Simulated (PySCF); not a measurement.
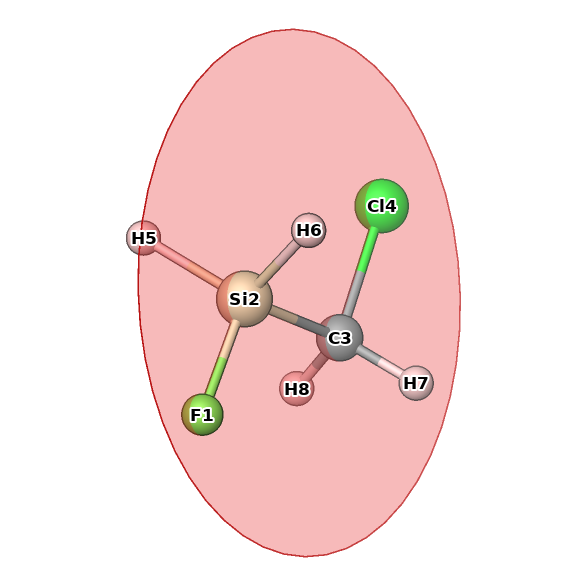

A disc through the centre of mass is drawn in. Atoms fade into the background with distance from the viewer. The computed structure is the end point of a PBE0-D3(BJ)/def2-SVP optimisation. No frequency run is at hand to confirm it as a minimum.

Question: Is the plane of the disc a mirror plane of the structure?

Answer: Yes. The reflection leaves F1, Si2, C3, Cl4 in place and moves H5 ↔ H6; H7 ↔ H8. The point group is Cs.

The PBE0-D3(BJ)/def2-SVP geometry optimisation behind this (8 atoms in its input) took 13 s of wall time on one thread (processor not recorded).
